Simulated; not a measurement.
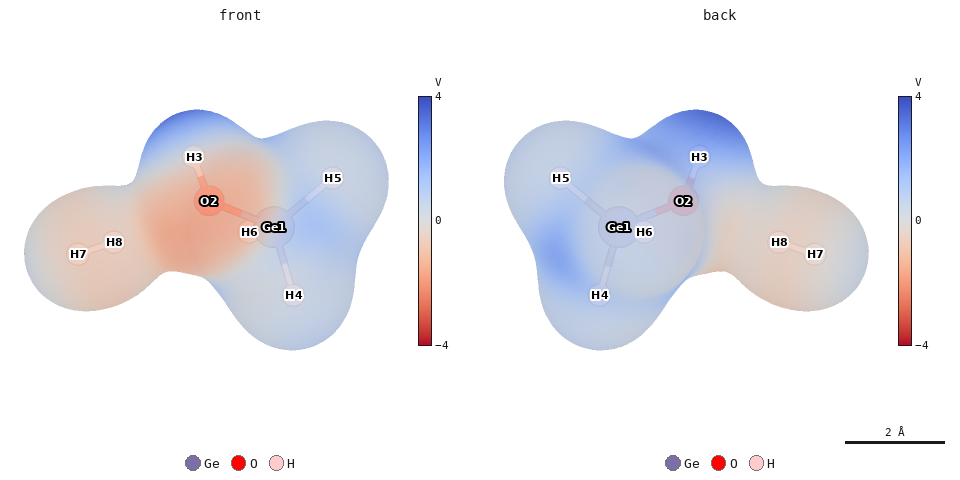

The picture shows: GeH₄O···H₂. The molecular electrostatic potential painted on the density surface at 0.004 e/bohr³, seen from the front and from behind; the colour scale runs from red (negative) to blue (positive).

All numbers below come from RKS LDA/def2-SVP.

The calculation's input:

```
crystal:
  periodic: [false, false, false]
  atoms:
    - { symbol: Ge, position_ang: [-0.12036, 0.158018, 0.04841] }
    - { symbol: O, position_ang: [-0.056973, 0.179818, 1.822478] }
    - { symbol: H, position_ang: [-0.935406, 0.064087, 2.224153] }
    - { symbol: H, position_ang: [1.340898, 0.334754, -0.390281] }
    - { symbol: H, position_ang: [-0.992538, 1.340438, -0.441285] }
    - { symbol: H, position_ang: [-0.716807, -1.17005, -0.478884] }
    - { symbol: H, position_ang: [1.242549, -2.087147, 0.882863] }
    - { symbol: H, position_ang: [1.045037, -1.704517, 1.470845] }
basis:
  gaussian: { orbitals: def2-SVP }
hamiltonian:
  xc: lda
relax:
  f_tol: 0.03
  max_steps: 50
output:
  orbitals: {}
```

Command:

```sh
dft run input.yaml --threads 2 --pin off --max-ram 3072MiB --backend cpu --events-out ev --progress --plain --runs-dir out
```

The fields are those of the run's last geometry, not of the input's.

**Describe the electrostatic potential map.**

The most negative region (about −1.7 V) lies over O2, the most positive (about +3.2 V) over H3. O2 is a likely acceptor of a hydrogen bond.

Time and hardware: the LDA/def2-SVP relaxation behind this (8 atoms in its input) took 11 s of wall time on 2 threads of Arm Neoverse V2, with a peak memory of 0.13 GiB. The host was shared, and the program was a development build.
